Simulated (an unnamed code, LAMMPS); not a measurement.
The Lowdin charge (valence less population) computed for liquid calcium in ammonia at 230 K.

Level of theory: Kohn-Sham DFT, PBE, PAW (set soft_2), plane waves, in the unnamed code. Settings: cutoff 420 eV, 1×1×1 k-mesh, Gaussian occupations, smearing width 0.025 eV, threads 4, outputs asked (dos, eigenvalues, forces, populations, stress), repeats 1×1×1. One k-point samples the zone, so gaps and level spacings can miss the band edges.

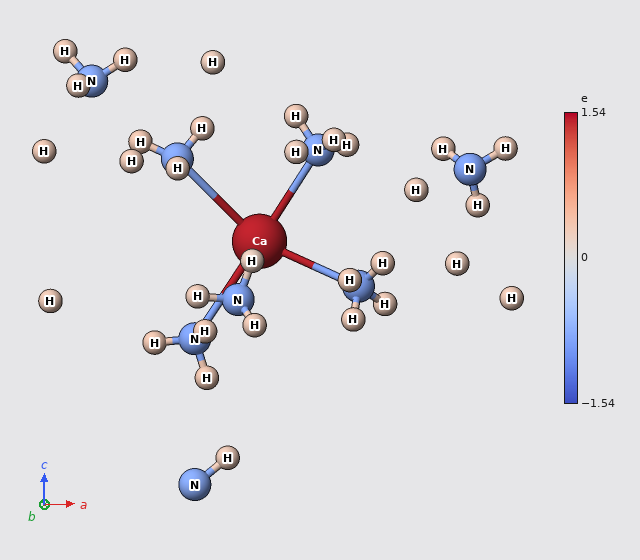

Atoms coloured by Lowdin charge (valence less population). Drawn is a slice 4 Å thick, seen along the normal of the ac plane. Bonds to atoms that aren't drawn are left out.

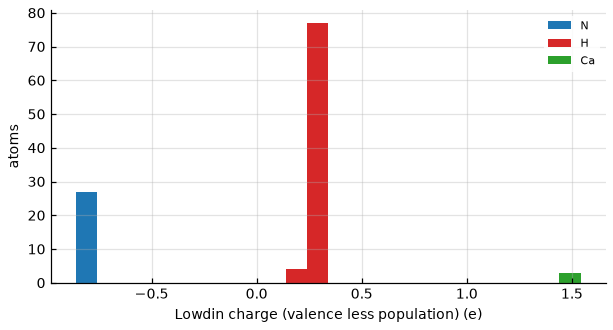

Lowdin charge (valence less population) as a stacked histogram.

Q: Describe the result.

Electrons move towards the most electronegative element, N, which turns negative. Of the Lowdin charge (valence less population) by atom, the largest in size is 1.54 e, on Ca109; means by element: N -0.81, H 0.28, Ca 1.50.

These charges lack the spilled electrons, 0.045 e an atom on average. Lowdin charge (valence less population) by element, in e:

```csv
element,atoms,mean,spread (r.m.s.),least,largest
N,27,-0.81,0.03,-0.86,-0.76
H,81,0.28,0.02,0.21,0.32
Ca,3,1.50,0.04,1.45,1.54
```

The atoms farthest from the mean of their element:

```csv
atom,"x, y, z (Å)",Lowdin charge (valence less population) (e)
H34,"5.33, 8.95, 9.42",0.21
H78,"5.14, 4.30, 5.95",0.21
H56,"3.72, 10.07, 7.20",0.22
H47,"7.51, 2.94, 8.96",0.22
N81,"6.01, 1.79, 3.37",-0.76
N61,"8.22, 3.29, 6.09",-0.77
Ca110,"5.53, 7.35, 6.16",1.45
N13,"2.21, 2.62, 3.63",-0.77
```

Measured cost of this study's runs, whether or not they are used above (CaH27N9, 111 atoms), on shared hosts:

| program | run | level | k-mesh | cutoff | hardware | runs | wall time |
| --- | --- | --- | --- | --- | --- | --- | --- |
| unnamed code | SCF and DOS | PBE | 1×1×1 | 420 eV | 4 threads of Arm Neoverse V2 | 2 | 14 to 18 s each |
| unnamed code | relaxation of atoms | PBE | 1×1×1 | 420 eV | 4 threads of Arm Neoverse V2 | 1 | 10 min |

[Logs are printed without paths, hosts, clocks, repeated set-up lines and the standing remarks that a program may print on its own settings, such as how far it seeks lower states.]

[Hosts, paths, dates, database ids (printed as entryN), source tags and the programs' standing remarks are cut or masked in the printed files.]
